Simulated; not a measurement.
Al (Fm-3m, No. 225): the geometry given to an electronic-structure calculation, possibly off equilibrium.

```
CELL_PARAMETERS angstrom
4.04215 0.00000 0.00000
0.00000 4.04215 0.00000
0.00000 0.00000 4.04215
ATOMIC_POSITIONS crystal
Al 0.00000 0.00000 0.00000
Al 0.00000 0.50000 0.50000
Al 0.50000 0.00000 0.50000
Al 0.50000 0.50000 0.00000
```

**What will a dark-field STEM-like image along [210] show? Simulated incoherent Z contrast: every atom adds Z^1.7 spread by a probe of 0.52 Å full width; channelling and multiple scattering are left out. The probe carries 15 % of its weight in a tail 2.5 times as wide. Shot noise and a slight drift were added.**

The columns repeat on a rectangular net of 0.90 × 2.02 Å (plane group p2mm). All columns are alike (Al). The shortest distance between visible columns is 0.90 Å in projection. Along the beam the structure repeats every 9.04 Å (by the cell; the image doesn't show it).

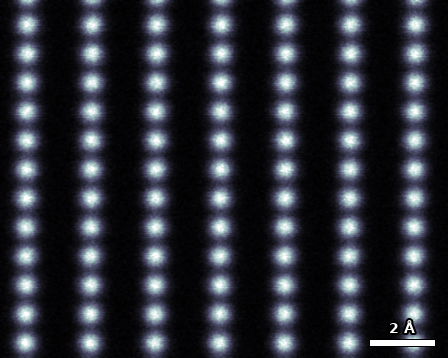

The simulated image.

Cost: a run of the PBE single point behind this took 2.8 s of wall time on 2 threads (processor not recorded). The program was a development build.
